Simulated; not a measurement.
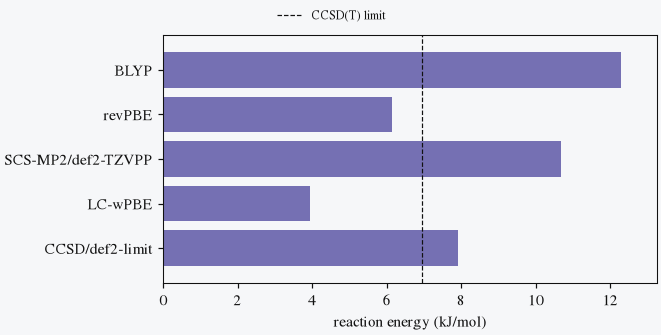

Electronic reaction energy of CH₇AsOSi (CO[AsH][SiH3]) + Si₃H₈ ([SiH3][SiH2][SiH3]) → Si₄H₁₀ ([SiH3][SiH2][SiH2][SiH3]) + CH₅AsO (CO[AsH2]) (SMILES in brackets) at several levels (functionals in def2-TZVPP unless a basis is named), isolated molecules at PBE0-D4 triple-zeta geometries, minima by their frequencies, no zero-point or thermal terms. The line is frozen-core CCSD(T) at the basis limit (MP2 extrapolated from triple and quadruple zeta, plus CCSD(T) less MP2 in a smaller set). The distance of SCS-MP2/def2-TZVPP to the limit includes basis error.

What range do the values span, the line included?

Answer. From 3.9 kJ/mol (LC-wPBE) to 12.3 kJ/mol (BLYP).

Give the values.

Answer.
```tsv
level	kJ/mol	less CCSD(T) limit
BLYP	12.3	5.3
revPBE	6.1	−0.8
SCS-MP2/def2-TZVPP	10.7	3.7
LC-wPBE	3.9	−3.0
CCSD/def2-limit	7.9	1.0
CCSD(T) limit	7.0	0.0
```

Known limits of this run: no scalar relativity up to krypton; outer-core shells are correlated without core-valence functions, which makes the correlated values less sure; one conformer of each flexible molecule.
